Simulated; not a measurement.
**Run report: InCl2F, single-point calculation**

- system: InCl2F, multiplicity 3
- method: r2SCAN0/def2-SVP, UKS, core potentials def2-SVP

The run did not end well. The geometry is that of the parent species in another charge or spin state. The geometry comes from this level: PBE0-D4/def2-TZVP.

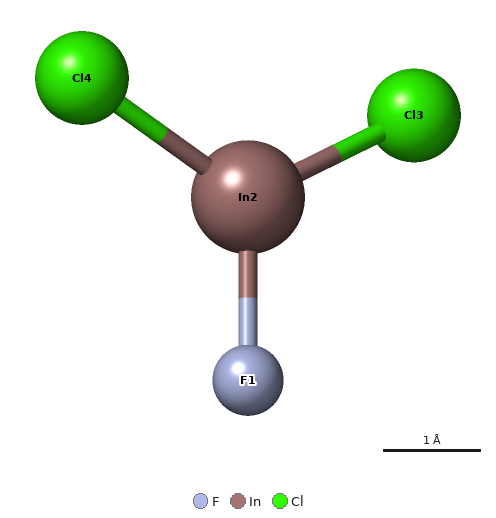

Fig. 1: The structure (ball-and-stick view, seen at a tilt; atoms are numbered from 1 in the order of the input). Sticks mark near contacts. Bond lengths as drawn: Cl–In 2.29 Å and F–In 1.93 Å.

The input
```yaml
basis:
  gaussian:
    orbitals: def2-SVP
crystal:
  periodic: [false, false, false]
  atoms:
    - {symbol: F, position_ang: [0.230900, 0.992100, 1.678900]}
    - {symbol: In, position_ang: [0.019100, 0.009200, 0.035600]}
    - {symbol: Cl, position_ang: [1.200200, -1.933300, -0.195800]}
    - {symbol: Cl, position_ang: [-1.394700, 0.871700, -1.539000]}
magnetization:
  spin_polarized: true
  initial_magnetization: 2
hamiltonian:
  xc: {name: r2SCAN0}
accuracy: high
output: {orbitals: {seedname: orbitals}}
```

Command:
```bash
dft run in.yaml --threads 1 --pin off --max-ram 3480MiB --events-out events.jsonl --progress --plain --runs-dir runs
```

Output
```
Functional definition: r2SCAN0
  name "r2SCAN0"
  parameter a = 0.25
  parameter k0 = 0.174
  parameter k1 = 0.065
  parameter a1 = 4.9479
  exchange = (1 - a)*r2scan_x(k0 = k0, k1 = k1, a1 = a1) + a*exact_x
  correlation = r2scan_c
1561 factors; integrals over basis functions are off by at most 3.4e-9 eV
mean field evaluation 1: about -32918.8150 eV, gradient 2.8e1 eV
mean field evaluation 2: about -32876.8142 eV, gradient 1.0e2 eV
mean field evaluation 4: about -32921.6923 eV, gradient 3.2e0 eV
mean field evaluation 8: about -32921.7483 eV, gradient 2.2e-1 eV
mean field evaluation 16: about -32921.8269 eV, gradient 1.0e-2 eV
mean field evaluation 32: about -32921.8269 eV, gradient 7.0e-5 eV
mean field evaluation 64: about -32921.7127 eV, gradient 2.5e0 eV
mean field evaluation 96: about -32921.4913 eV, gradient 5.1e-2 eV
```

Outcome

```csv
quantity,value
outcome,stopped at the time limit
hardware,"1 thread of Arm Neoverse V2, 24 GiB of memory available, shared host"
wall time,2.5 min
peak memory,0.59 GiB
```

The run was cut off by its time limit, so the output is incomplete.
